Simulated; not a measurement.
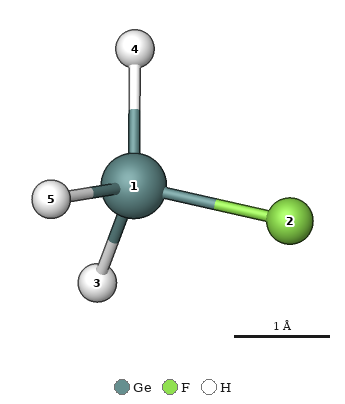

Figure 1. The starting structure (ball-and-stick view, seen at a tilt; atoms are numbered from 1 in the order of the input). Sticks mark near contacts. Bond lengths as drawn: F–Ge 1.75 Å and Ge–H 1.54 Å.

Run report: GeH3F, nudged elastic band

The run: nudged elastic band of GeH3F. Method and program: RKS B3LYP-D4/def2-SVP.

One setting was made poor on purpose. It belongs to a series of runs on one base structure; here: band between the two ends. Figures and captions count atoms from 1; the log counts them from 0 in places.

Input:
```yaml
crystal:
  periodic: [false, false, false]
  atoms:
    - { symbol: Ge, position_ang: [0.259641, 0.0, 0.1007] }
    - { symbol: F, position_ang: [0.33141, 0.0, 1.850435] }
    - { symbol: H, position_ang: [1.714855, 0.0, -0.400562] }
    - { symbol: H, position_ang: [-0.494953, 1.276896, -0.309737] }
    - { symbol: H, position_ang: [-0.494953, -1.276896, -0.309737] }
basis:
  gaussian: { orbitals: def2-SVP }
hamiltonian:
  xc: b3lyp
  dispersion: d4
neb:
  order_check: false
  images: 2
  f_tol: 0.05
  max_iterations: 60
  climbing: false
  final_atoms:
    - { symbol: Ge, position_ang: [-0.02064532, 0.0, -0.79989486] }
    - { symbol: F, position_ang: [1.18980387, 0.0, 1.23267935] }
    - { symbol: H, position_ang: [2.06431639, 0.0, 0.91067074] }
    - { symbol: H, position_ang: [-0.95873747, 1.148257, -0.20617811] }
    - { symbol: H, position_ang: [-0.95873747, -1.148257, -0.20617811] }
  initial_path:
    images:
      - { positions_ang: [[0.259641, 0.0, 0.1007], [0.33141, 0.0, 1.850435], [1.714855, 0.0, -0.400562], [-0.494953, 1.276896, -0.309737], [-0.494953, -1.276896, -0.309737]] }
      - { positions_ang: [[0.0869176, 0.0, 0.03304439], [0.82637868, 0.0, 1.64522547], [1.70320993, 0.0, 0.15152811], [-0.6502531, 1.268832, -0.44934948], [-0.6502531, -1.268832, -0.44934948]] }
      - { positions_ang: [[-0.00651117, 0.0, -0.2671539], [1.11250997, 0.0, 1.43930692], [1.81969706, 0.0, 0.58860569], [-0.80484793, 1.22595233, -0.41482985], [-0.80484793, -1.22595233, -0.41482985]] }
      - { positions_ang: [[-0.02064532, 0.0, -0.79989486], [1.18980387, 0.0, 1.23267935], [2.06431639, 0.0, 0.91067074], [-0.95873747, 1.148257, -0.20617811], [-0.95873747, -1.148257, -0.20617811]] }
```

Machine: 1 thread of AMD EPYC (Zen 3), 144 GiB of memory available, shared host.

Launch command:
```bash
dft run input.yaml --threads 1 --pin off --max-ram 2048MiB --backend cpu --events-out ev --progress --plain --runs-dir out
```

Log:
```
Engine: dft, x86_64-unknown-linux-gnu
Functional definition: B3LYP
  parameter a0 = 0.2
  parameter ax = 0.72
  parameter ac = 0.81
  exchange = (1 - a0 - ax)*slater_x + ax*b88_x + a0*exact_x
  correlation = (1 - ac)*vwn_rpa_c + ac*lyp_c
648 factors; integrals over basis functions are off by at most 3.3e-4 eV
mean field evaluation 1: about -59274.7145 eV, gradient 3.6e1 eV
mean field evaluation 2: about -59270.2662 eV, gradient 6.5e1 eV
mean field evaluation 4: about -59276.5298 eV, gradient 1.8e0 eV
mean field evaluation 8: about -59276.5354 eV, gradient 1.9e-2 eV
mean field -59276.53542469 eV, -2178.3724977785 hartree, gradient 1.3e-5 eV, S^2 0.000000; 0 other end points of the search recorded, 0 dependent functions left out
the calculation of the forces begins
reference -59276.53562139 eV, -2178.3725050072 hartree; 22, 22 occupied and 39, 39 virtual orbitals, 648 factors
650 factors; integrals over basis functions are off by at most 1.5e-3 eV
mean field evaluation 16: about -59273.2526 eV, gradient 2.8e1 eV
mean field -59274.63598417 eV, -2178.3026946269 hartree, gradient 3.6e-5 eV, S^2 0.000000; 0 other end points of the search recorded, 0 dependent functions left out
[... from here on the field's lines of each further geometry are left out, up to the last ...]
NEB iter   1: max|band force component| = 3.716e0 eV/Å  barrier→ = 3.2652 eV  barrier← = 1.3710 eV  Δτ_max = 0.1891 Å  (100 SCF iters)
NEB iter   2: max|band force component| = 1.636e0 eV/Å  barrier→ = 2.5320 eV  barrier← = 0.6379 eV  Δτ_max = 0.0845 Å  (57 SCF iters)
NEB iter   3: max|band force component| = 8.936e-1 eV/Å  barrier→ = 2.3994 eV  barrier← = 0.5053 eV  Δτ_max = 0.0471 Å  (50 SCF iters)
NEB iter   4: max|band force component| = 5.928e-1 eV/Å  barrier→ = 2.3488 eV  barrier← = 0.4547 eV  Δτ_max = 0.0629 Å  (51 SCF iters)
NEB iter   5: max|band force component| = 2.480e-1 eV/Å  barrier→ = 2.3196 eV  barrier← = 0.4255 eV  Δτ_max = 0.0156 Å  (54 SCF iters)
NEB iter   6: max|band force component| = 1.118e-1 eV/Å  barrier→ = 2.3183 eV  barrier← = 0.4242 eV  Δτ_max = 0.0053 Å  (52 SCF iters)
the calculation of the forces begins
reference -59275.15585671 eV, -2178.3217995902 hartree; 22, 22 occupied and 39, 39 virtual orbitals, 648 factors
650 factors; integrals over basis functions are off by at most 1.4e-3 eV
mean field evaluation 160: about -59274.1638 eV, gradient 4.8e0 eV
mean field -59274.21696211 eV, -2178.2872958501 hartree, gradient 2.1e-5 eV, S^2 0.000000; 1 other end points of the search recorded, 0 dependent functions left out
the calculation of the forces begins
reference -59274.21715949 eV, -2178.2873031039 hartree; 22, 22 occupied and 39, 39 virtual orbitals, 650 factors
NEB iter   7: max|band force component| = 1.805e-2 eV/Å  barrier→ = 2.3184 eV  barrier← = 0.4242 eV  Δτ_max = 0.0000 Å  (99 SCF iters)
```

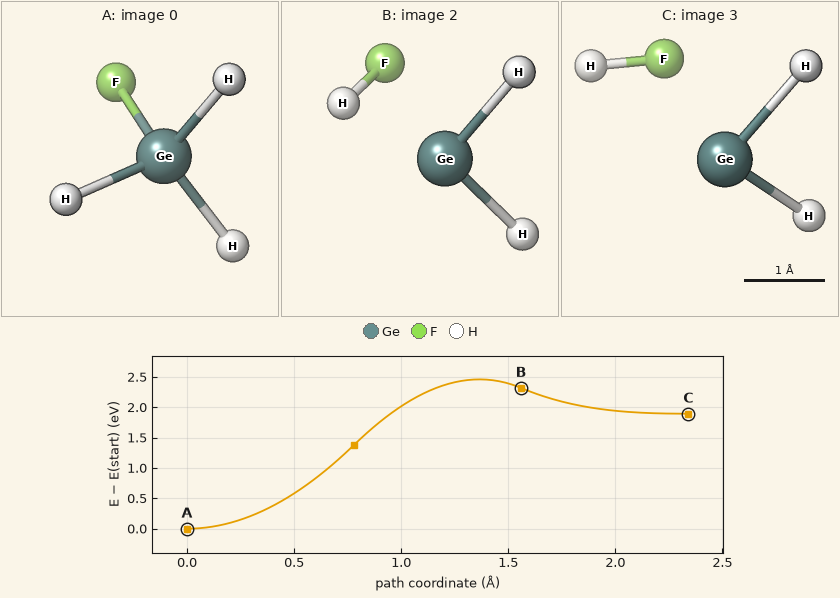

Figure 2. Images of the last band (counted from 0; ball-and-stick, seen at a tilt) above the energy along the path; the line is a cubic interpolation that uses the forces. The highest image is number 2, 2.318 eV above the start and 0.424 eV above the end; the end lies 1.894 eV above the start. The path is 2.34 Å long. The band converged in 7 iterations.

```
Total energy: -59274.29663039 eV, -2178.2902236057 hartree
Atom 0 at     0.157191    -0.000000    -0.521759 Å, force    -0.249474    -0.000000    -0.806683 eV/Å
Atom 1 at     1.150777    -0.000000     1.503941 Å, force     0.237553    -0.000000    -0.471102 eV/Å
Atom 2 at     1.570516     0.000000     0.576458 Å, force     0.626097     0.000000     1.151586 eV/Å
Atom 3 at    -0.781242     1.242926    -0.313770 Å, force    -0.307088    -0.159019     0.063099 eV/Å
Atom 4 at    -0.781242    -1.242926    -0.313770 Å, force    -0.307088     0.159019     0.063099 eV/Å
Dipole moment:     0.023318    -0.000000    -0.227635 e Å
this run last wrote the band of iteration 7 to [file]
```

The last band as extended XYZ (Å, eV, eV/Å):
```
5
Properties=species:S:1:pos:R:3:forces:R:3 image=0 energy=-59276.61482
Ge    0.2596    0.0000    0.1007    0.0035   0.0000   0.0109
F     0.3314    0.0000    1.8504   -0.0004   0.0000  -0.0135
H     1.7149    0.0000   -0.4006   -0.0019   0.0000   0.0017
H    -0.4950    1.2769   -0.3097   -0.0006   0.0008   0.0004
H    -0.4950   -1.2769   -0.3097   -0.0006  -0.0008   0.0004
5
Properties=species:S:1:pos:R:3:forces:R:3 image=1 energy=-59275.23348
Ge    0.2201    0.0000   -0.1062    0.1489   0.0000   1.9359
F     0.7309    0.0000    1.6586   -1.6710   0.0000   0.5434
H     1.7184    0.0000    0.1376    0.7645   0.0000  -2.2841
H    -0.6767    1.2392   -0.3794    0.3788  -0.0168  -0.0976
H    -0.6767   -1.2392   -0.3794    0.3788   0.0168  -0.0976
5
Properties=species:S:1:pos:R:3:forces:R:3 image=2 energy=-59274.29643
Ge    0.1572    0.0000   -0.5218   -0.2495   0.0000  -0.8067
F     1.1508    0.0000    1.5039    0.2376   0.0000  -0.4711
H     1.5705    0.0000    0.5765    0.6261   0.0000   1.1516
H    -0.7812    1.2429   -0.3138   -0.3071  -0.1590   0.0631
H    -0.7812   -1.2429   -0.3138   -0.3071   0.1590   0.0631
5
Properties=species:S:1:pos:R:3:forces:R:3 image=3 energy=-59274.72066
Ge   -0.0206    0.0000   -0.7999    0.0105   0.0000  -0.0074
F     1.1898    0.0000    1.2327   -0.0140   0.0000   0.0032
H     2.0643    0.0000    0.9107    0.0121   0.0000  -0.0042
H    -0.9587    1.1483   -0.2062   -0.0043   0.0071   0.0042
H    -0.9587   -1.1483   -0.2062   -0.0043  -0.0071   0.0042
```

Key numbers:

```json
{"quantity": "outcome", "value": "converged"}
{"quantity": "highest image above the start", "value": "2.318 eV"}
{"quantity": "highest image above the end", "value": "0.424 eV"}
{"quantity": "wall time", "value": "28 s"}
{"quantity": "peak memory", "value": "0.13 GiB"}
```

A deliberately poor setting: few images. Whether the highest image is a saddle point, and of what order, was not checked.
